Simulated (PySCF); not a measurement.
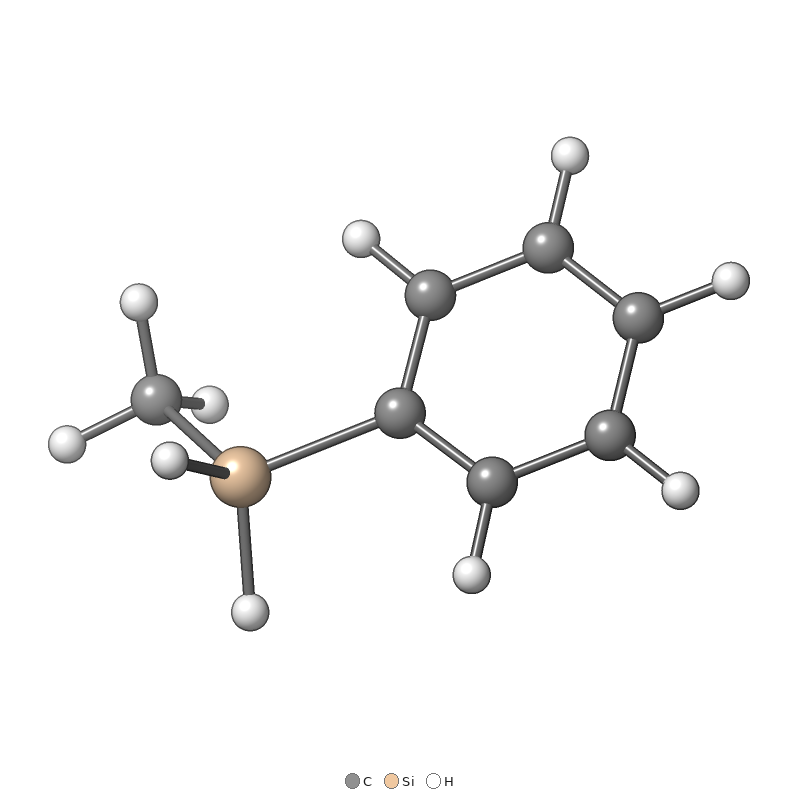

Rendered structure (ball-and-stick style).

The computed structure is the end point of a PBE0-D3(BJ)/def2-SVP optimisation. No frequency run is at hand to confirm it as a minimum.

Give the formula.

Answer. C₇H₁₀Si, 18 atoms: 7 carbon, 10 hydrogen and 1 silicon.

Count the bonded pairs by element.

Answer. 8 C–H, 6 C–C, 2 C–Si, 2 Si–H.

Does it have rings?

Answer. Independent rings (smallest set): 1 of 6 members, 1 of them aromatic.

Time and hardware: the PBE0-D3(BJ)/def2-SVP geometry optimisation behind this (18 atoms in its input) took 54 s of wall time on one thread (processor not recorded).
